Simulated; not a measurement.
# Band structure of RhSe₂

A single layer of RhSe₂ with a hexagonal cell, 2.7 Å from its lowest to its highest nuclei; a = 3.511 Å in the plane. The bands below were computed with LDA (a plane-wave cutoff of 420 eV and 12 × 12 × 1 k-points). Dots are the computed points. Zero is the Fermi level.

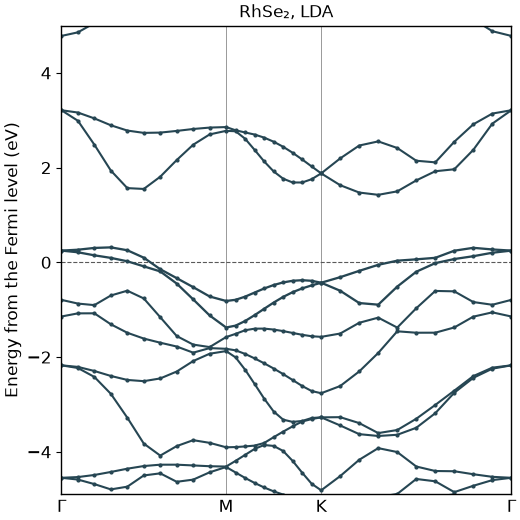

There is no gap: two bands pass through the Fermi level on the path. The lowest of them runs from −1.38 eV at M to 0.25 eV at Γ. Another, higher up, runs from −0.82 eV at M to 0.32 eV between Γ and M (about 30 % of the way from Γ). Spin–orbit coupling isn't included.

Cost of the run (SCF and bands, LDA, RhSe2, 3 atoms, k-mesh 12×12×1, cutoff 420 eV): 13 s of wall time on 4 threads of Arm Neoverse V1, shared host.
